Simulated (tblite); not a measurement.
# Run report: AlCl$_{3}$F (charge −1), geometry relaxation

- system: AlCl$_{3}$F, charge −1, SMILES [F][Al-]([Cl])([Cl])[Cl]
- method: GFN2-xTB geometry optimisation, gas phase (tblite 0.8.0)

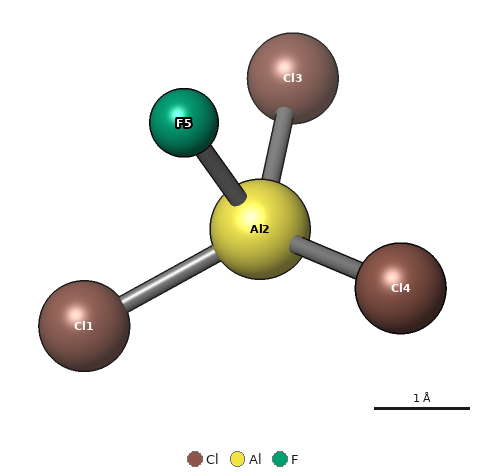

*The structure as given in the input (ball-and-stick view, seen at a tilt; atoms are numbered from 1 in the order of the input). Sticks mark near contacts.*

Bond lengths as drawn: Al–Cl 2.06 to 2.11 Å and Al–F 1.83 Å.

Input
```
{"job": {"kind": "relax", "xc": "GFN2-xTB", "basis": "xTB"}, "charge": -1, "multiplicity": 1}
Cl     2.081400    -0.346600     0.040600
Al    -0.002300     0.006700    -0.035200
Cl    -0.704600     1.941700    -0.006100
Cl    -1.335400    -1.581900    -0.089700
F      0.190300     0.090600    -1.858100
```

The first line tells a small driver script what to run in tblite; the rest is the geometry in Å.

Run on 1 CPU thread, shared host.

Run as:
```bash
OMP_NUM_THREADS=1 python <driver script> task.json out
```

The program's output
```
step      E/eV     max force
  0    -543.60215    3.238
  1    -543.78253    2.711
  2    -544.03372    3.952
  3    -544.15937    1.195
  4    -544.24337    0.977
  5    -544.45968    0.734
  6    -544.48099    0.673
  7    -544.54261    0.429
  8    -544.55058    0.287
  9    -544.55414    0.073
 10    -544.55440    0.047
 11    -544.55457    0.037
 12    -544.55473    0.051
 13    -544.55486    0.059
 14    -544.55501    0.059
 15    -544.55514    0.042
 16    -544.55521    0.020
 17    -544.55523    0.012
 18    -544.55523    0.011
 19    -544.55525    0.013
 20    -544.55527    0.020
 21    -544.55530    0.021
 22    -544.55532    0.013
 23    -544.55532    0.003
```

Trajectory as extended XYZ (Å, eV, eV/Å), 24 frames, from step=0 to step=23
```
5
Properties=species:S:1:pos:R:3:forces:R:3 step=0 energy=-543.60215
Cl    2.0814   -0.3466    0.0406   -0.0130  -0.0710   1.0200
Al   -0.0023    0.0067   -0.0352    0.7900  -0.1030  -3.1380
Cl   -0.7046    1.9417   -0.0061   -0.2770   0.5150   0.9190
Cl   -1.3354   -1.5819   -0.0897   -0.1810  -0.1980   0.7400
F     0.1903    0.0906   -1.8581   -0.3190  -0.1420   0.4600
5
Properties=species:S:1:pos:R:3:forces:R:3 step=1 energy=-543.78253
Cl    2.0812   -0.3476    0.0552    0.0570  -0.0780   0.9560
Al    0.0090    0.0052   -0.0800    0.5220  -0.0110  -2.6600
Cl   -0.7086    1.9490    0.0071   -0.2030   0.3280   0.8560
Cl   -1.3380   -1.5847   -0.0791   -0.1110  -0.1170   0.6950
F     0.1857    0.0886   -1.8516   -0.2640  -0.1230   0.1530
5
Properties=species:S:1:pos:R:3:forces:R:3 step=2 energy=-544.03372
Cl    2.0851   -0.3532    0.1252   -0.0090  -0.0420   0.6260
Al    0.0482    0.0041   -0.2761   -0.4490   0.0100   2.4090
Cl   -0.7238    1.9737    0.0698    0.0860  -0.3240   0.4880
Cl   -1.3464   -1.5936   -0.0282    0.2190   0.2470   0.4240
F     0.1663    0.0795   -1.8392    0.1530   0.1090  -3.9480
5
Properties=species:S:1:pos:R:3:forces:R:3 step=3 energy=-544.15937
Cl    2.0839   -0.3525    0.1175   -0.0250  -0.0420   0.6650
Al    0.0379    0.0040   -0.2195   -0.0960   0.1130  -0.5130
Cl   -0.7204    1.9670    0.0623    0.0330  -0.2070   0.5600
Cl   -1.3431   -1.5900   -0.0341    0.1390   0.1610   0.4830
F     0.1711    0.0821   -1.8747   -0.0500  -0.0250  -1.1940
5
Properties=species:S:1:pos:R:3:forces:R:3 step=4 energy=-544.24337
Cl    2.0837   -0.3542    0.1417   -0.1330  -0.0150   0.5510
Al    0.0418    0.0050   -0.2480   -0.1080   0.1300  -0.4470
Cl   -0.7223    1.9672    0.0831    0.0850  -0.3100   0.4610
Cl   -1.3417   -1.5883   -0.0167    0.1920   0.2160   0.4110
F     0.1678    0.0808   -1.9086   -0.0360  -0.0220  -0.9760
5
Properties=species:S:1:pos:R:3:forces:R:3 step=5 energy=-544.45968
Cl    2.0730   -0.3611    0.2667   -0.5990   0.1070   0.0030
Al    0.0596    0.0132   -0.3959   -0.1170   0.1270   0.0200
Cl   -0.7270    1.9565    0.1904    0.2890  -0.6750  -0.0150
Cl   -1.3276   -1.5720    0.0742    0.4240   0.4550   0.0340
F     0.1513    0.0739   -2.0839    0.0030  -0.0140  -0.0430
5
Properties=species:S:1:pos:R:3:forces:R:3 step=6 energy=-544.48099
Cl    2.0628   -0.3602    0.2806   -0.5790   0.1080  -0.0370
Al    0.0594    0.0161   -0.4105   -0.0860   0.1040  -0.0260
Cl   -0.7231    1.9449    0.2021    0.2710  -0.6150  -0.0420
Cl   -1.3194   -1.5632    0.0849    0.3910   0.4160   0.0070
F     0.1496    0.0730   -2.1055    0.0020  -0.0140   0.0980
5
Properties=species:S:1:pos:R:3:forces:R:3 step=7 energy=-544.54261
Cl    2.0072   -0.3529    0.3200   -0.2960   0.0720  -0.0850
Al    0.0546    0.0289   -0.4523    0.1010  -0.0520  -0.3130
Cl   -0.6993    1.8834    0.2345    0.0860  -0.1110  -0.0160
Cl   -1.2782   -1.5187    0.1164    0.1130   0.0950  -0.0140
F     0.1451    0.0698   -2.1670   -0.0050  -0.0040   0.4290
5
Properties=species:S:1:pos:R:3:forces:R:3 step=8 energy=-544.55058
Cl    1.9918   -0.3500    0.3216   -0.1590   0.0470  -0.0530
Al    0.0546    0.0302   -0.4597    0.1040  -0.0790  -0.2540
Cl   -0.6931    1.8699    0.2366    0.0280   0.0370   0.0170
Cl   -1.2687   -1.5090    0.1189    0.0250  -0.0060   0.0030
F     0.1447    0.0694   -2.1658    0.0020   0.0010   0.2870
5
Properties=species:S:1:pos:R:3:forces:R:3 step=9 energy=-544.55414
Cl    1.9825   -0.3478    0.3196   -0.0520   0.0260  -0.0180
Al    0.0569    0.0289   -0.4665    0.0340  -0.0540  -0.0330
Cl   -0.6901    1.8657    0.2365    0.0130   0.0680   0.0220
Cl   -1.2647   -1.5056    0.1188   -0.0100  -0.0460   0.0110
F     0.1448    0.0693   -2.1569    0.0150   0.0060   0.0180
5
Properties=species:S:1:pos:R:3:forces:R:3 step=10 energy=-544.55440
Cl    1.9820   -0.3474    0.3188   -0.0400   0.0220  -0.0110
Al    0.0577    0.0277   -0.4672    0.0030  -0.0320   0.0150
Cl   -0.6901    1.8676    0.2365    0.0230   0.0390   0.0120
Cl   -1.2653   -1.5068    0.1187   -0.0020  -0.0350   0.0080
F     0.1450    0.0694   -2.1552    0.0160   0.0060  -0.0240
5
Properties=species:S:1:pos:R:3:forces:R:3 step=11 energy=-544.55457
Cl    1.9810   -0.3467    0.3183   -0.0250   0.0180  -0.0050
Al    0.0582    0.0265   -0.4674   -0.0240  -0.0100   0.0260
Cl   -0.6896    1.8693    0.2369    0.0300   0.0130   0.0040
Cl   -1.2656   -1.5081    0.1188    0.0030  -0.0260   0.0050
F     0.1455    0.0696   -2.1549    0.0150   0.0050  -0.0300
5
Properties=species:S:1:pos:R:3:forces:R:3 step=12 energy=-544.55473
Cl    1.9789   -0.3456    0.3179   -0.0030   0.0120   0.0040
Al    0.0581    0.0252   -0.4675   -0.0470   0.0120   0.0150
Cl   -0.6883    1.8708    0.2375    0.0340  -0.0070  -0.0040
Cl   -1.2655   -1.5097    0.1193    0.0050  -0.0210   0.0020
F     0.1462    0.0698   -2.1557    0.0110   0.0030  -0.0170
5
Properties=species:S:1:pos:R:3:forces:R:3 step=13 energy=-544.55486
Cl    1.9768   -0.3444    0.3179    0.0130   0.0070   0.0100
Al    0.0571    0.0244   -0.4677   -0.0540   0.0240  -0.0050
Cl   -0.6864    1.8716    0.2382    0.0320  -0.0140  -0.0080
Cl   -1.2651   -1.5112    0.1199    0.0040  -0.0180   0.0000
F     0.1470    0.0701   -2.1568    0.0050   0.0010   0.0030
5
Properties=species:S:1:pos:R:3:forces:R:3 step=14 energy=-544.55501
Cl    1.9744   -0.3427    0.3180    0.0230   0.0020   0.0130
Al    0.0549    0.0238   -0.4680   -0.0460   0.0270  -0.0250
Cl   -0.6835    1.8723    0.2389    0.0240  -0.0140  -0.0090
Cl   -1.2646   -1.5133    0.1206    0.0010  -0.0150  -0.0030
F     0.1481    0.0704   -2.1580   -0.0020  -0.0010   0.0230
5
Properties=species:S:1:pos:R:3:forces:R:3 step=15 energy=-544.55514
Cl    1.9726   -0.3410    0.3182    0.0200   0.0000   0.0130
Al    0.0520    0.0236   -0.4683   -0.0230   0.0190  -0.0290
Cl   -0.6802    1.8730    0.2392    0.0120  -0.0060  -0.0060
Cl   -1.2641   -1.5158    0.1211   -0.0010  -0.0100  -0.0060
F     0.1491    0.0708   -2.1585   -0.0090  -0.0030   0.0280
5
Properties=species:S:1:pos:R:3:forces:R:3 step=16 energy=-544.55521
Cl    1.9723   -0.3402    0.3182    0.0090   0.0000   0.0090
Al    0.0499    0.0239   -0.4686   -0.0020   0.0060  -0.0160
Cl   -0.6783    1.8735    0.2389    0.0050   0.0020  -0.0020
Cl   -1.2641   -1.5176    0.1209    0.0000  -0.0050  -0.0070
F     0.1495    0.0709   -2.1579   -0.0120  -0.0030   0.0160
5
Properties=species:S:1:pos:R:3:forces:R:3 step=17 energy=-544.55523
Cl    1.9727   -0.3401    0.3182    0.0010   0.0010   0.0060
Al    0.0495    0.0241   -0.4686    0.0050   0.0000  -0.0020
Cl   -0.6780    1.8737    0.2386    0.0030   0.0040  -0.0010
Cl   -1.2642   -1.5180    0.1206    0.0020  -0.0020  -0.0070
F     0.1494    0.0709   -2.1572   -0.0110  -0.0030   0.0030
5
Properties=species:S:1:pos:R:3:forces:R:3 step=18 energy=-544.55523
Cl    1.9730   -0.3402    0.3183   -0.0020   0.0020   0.0050
Al    0.0495    0.0242   -0.4686    0.0060  -0.0020   0.0050
Cl   -0.6780    1.8738    0.2384    0.0040   0.0030  -0.0010
Cl   -1.2643   -1.5181    0.1203    0.0030  -0.0010  -0.0070
F     0.1491    0.0708   -2.1569   -0.0100  -0.0020  -0.0030
5
Properties=species:S:1:pos:R:3:forces:R:3 step=19 energy=-544.55525
Cl    1.9734   -0.3401    0.3186   -0.0050   0.0030   0.0040
Al    0.0497    0.0243   -0.4685    0.0050  -0.0030   0.0120
Cl   -0.6778    1.8741    0.2382    0.0040   0.0020   0.0000
Cl   -1.2643   -1.5184    0.1198    0.0040   0.0000  -0.0060
F     0.1484    0.0706   -2.1565   -0.0080  -0.0020  -0.0100
5
Properties=species:S:1:pos:R:3:forces:R:3 step=20 energy=-544.55527
Cl    1.9736   -0.3398    0.3195   -0.0080   0.0030   0.0020
Al    0.0500    0.0244   -0.4684    0.0030  -0.0040   0.0190
Cl   -0.6771    1.8747    0.2379    0.0050   0.0000   0.0000
Cl   -1.2640   -1.5189    0.1186    0.0050   0.0020  -0.0050
F     0.1468    0.0703   -2.1561   -0.0050  -0.0010  -0.0170
5
Properties=species:S:1:pos:R:3:forces:R:3 step=21 energy=-544.55530
Cl    1.9734   -0.3391    0.3212   -0.0080   0.0030   0.0000
Al    0.0504    0.0244   -0.4683    0.0010  -0.0040   0.0210
Cl   -0.6754    1.8755    0.2377    0.0040  -0.0020   0.0000
Cl   -1.2634   -1.5199    0.1170    0.0050   0.0030  -0.0020
F     0.1443    0.0697   -2.1560   -0.0010   0.0000  -0.0190
5
Properties=species:S:1:pos:R:3:forces:R:3 step=22 energy=-544.55532
Cl    1.9727   -0.3382    0.3229   -0.0050   0.0010  -0.0010
Al    0.0504    0.0243   -0.4682   -0.0010  -0.0020   0.0130
Cl   -0.6735    1.8761    0.2377    0.0020  -0.0020   0.0000
Cl   -1.2626   -1.5209    0.1157    0.0030   0.0020   0.0000
F     0.1422    0.0692   -2.1565    0.0010   0.0000  -0.0110
5
Properties=species:S:1:pos:R:3:forces:R:3 step=23 energy=-544.55532
Cl    1.9721   -0.3378    0.3234   -0.0010   0.0000  -0.0010
Al    0.0503    0.0242   -0.4682   -0.0010  -0.0010   0.0030
Cl   -0.6727    1.8762    0.2379    0.0000   0.0000   0.0000
Cl   -1.2622   -1.5212    0.1155    0.0010   0.0010   0.0000
F     0.1418    0.0691   -2.1570    0.0010   0.0000  -0.0030
```

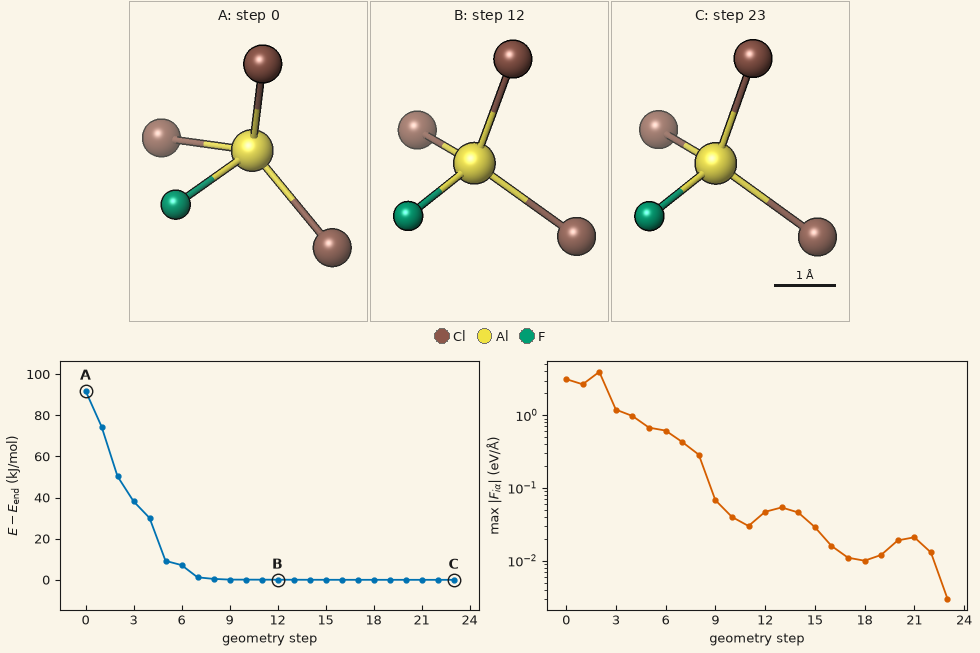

*Frames of the relaxation (ball-and-stick view, seen at a tilt) above the curves, on which the letters mark them (steps are counted from 0).*

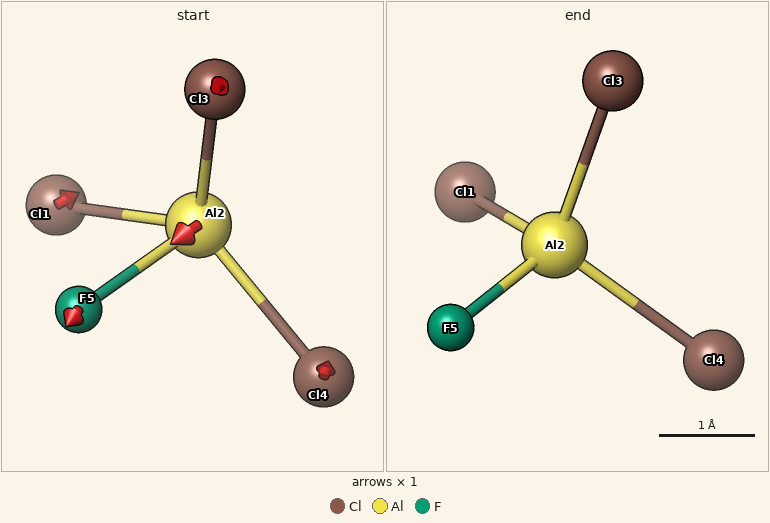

*Before (left) and after (right) the relaxation, at one scale (ball-and-stick view, seen at a tilt). The red arrows give the displacements, at true length.*

Over 23 geometry steps the energy falls by 92.0 kJ/mol. Largest force component: 3.1 eV/Å at the start, 0.003 eV/Å at the end. The largest move after the best rigid fit is that of Al2, 0.44 Å. Largest moves by element: Al 0.44 Å, F 0.30 Å, Cl 0.30 Å. Among the contacts that change: Al2–F5 1.835 → 1.692 Å, Al2–Cl3 2.059 → 2.110 Å, Al2–Cl4 2.075 → 2.110 Å, Cl1–Al2 2.115 → 2.110 Å. Among the angles that change: Cl1–Al2–F5 86.6° → 109.3°, Cl3–Al2–F5 90.4° → 109.2°, Cl4–Al2–F5 94.4° → 109.2°. (Atoms are counted from 1 in the order of the input.)

Key numbers

| quantity | value |
| --- | --- |
| outcome | converged |
| total energy | −544.5553 eV |
| peak memory | 0.34 GiB |

Timing: the GFN2-xTB geometry optimisation behind this (5 atoms in its input) took 0.2 s on one thread of Arm Neoverse V2. The machine was shared with other jobs.
